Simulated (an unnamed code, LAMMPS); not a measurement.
Below: the Lowdin charge (valence less population) of glassy 89SiO2-11BaO (mol %).

Level of theory: Kohn-Sham DFT, RPBE, PAW (set soft_2), plane waves, in the unnamed code. Run with cutoff 420 eV, 1×1×1 k-mesh, fixed occupations. One k-point samples the zone, so gaps and level spacings can miss the band edges. No spin–orbit coupling is included, so levels derived from the heavy atoms are approximate.

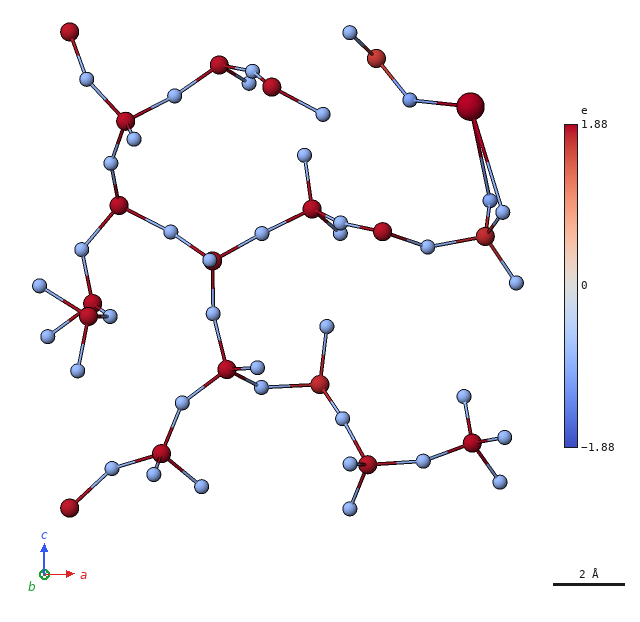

Atoms coloured by Lowdin charge (valence less population). Drawn is a slice 4 Å thick, seen along the normal of the ac plane.

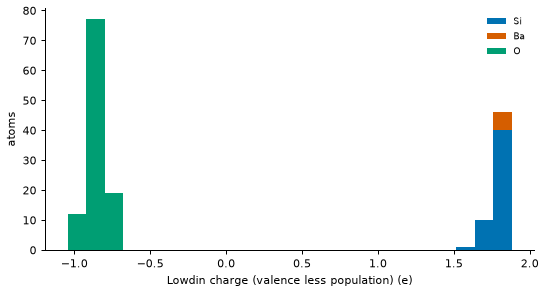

Lowdin charge (valence less population) as a stacked histogram.

Q: What are the main numbers here, and why do they look so?

Electrons move towards the most electronegative element, O, which turns negative. Of the Lowdin charge (valence less population) by atom, the largest in size is 1.88 e, on Ba55; means by element: Si 1.79, Ba 1.86, O -0.84.

These charges lack the spilled electrons, 0.075 e an atom on average. Lowdin charge (valence less population) by element, in e:

| element | atoms | mean | spread (r.m.s.) | least | largest |
| --- | --- | --- | --- | --- | --- |
| Si | 51 | 1.79 | 0.05 | 1.62 | 1.84 |
| Ba | 6 | 1.86 | 0.01 | 1.84 | 1.88 |
| O | 108 | -0.84 | 0.06 | -1.04 | -0.78 |

The atoms farthest from the mean of their element:

| atom | x, y, z (Å) | Lowdin charge (valence less population) (e) |
| --- | --- | --- |
| O127 | 10.63, 7.83, 11.57 | -1.04 |
| O119 | 5.11, 12.47, 13.54 | -1.03 |
| O139 | 2.80, 0.44, 2.27 | -1.02 |
| O128 | 9.97, 11.61, 9.31 | -1.02 |
| O133 | 12.86, 7.15, 8.75 | -1.01 |
| O102 | 8.01, 13.44, 0.36 | -1.01 |
| Si3 | 9.73, 8.55, 12.69 | 1.62 |
| O153 | 12.52, 10.93, 11.20 | -0.99 |

Measured cost of this study's runs, whether or not they are used above (Ba2Si17O36, 165 atoms), on shared hosts:

| program | run | level | k-mesh | cutoff | hardware | runs | wall time |
| --- | --- | --- | --- | --- | --- | --- | --- |
| unnamed code | SCF and DOS | RPBE | 1×1×1 | 420 eV | 4 threads of Arm Neoverse V1 | 2 | 94 s to 1.8 min each |
| unnamed code | relaxation of atoms | RPBE | 1×1×1 | 420 eV | 4 threads of Arm Neoverse V1 | 1 | 12 min |

[Hosts, paths, dates, database ids (printed as entryN), source tags and the programs' standing remarks are cut or masked in the printed files.]
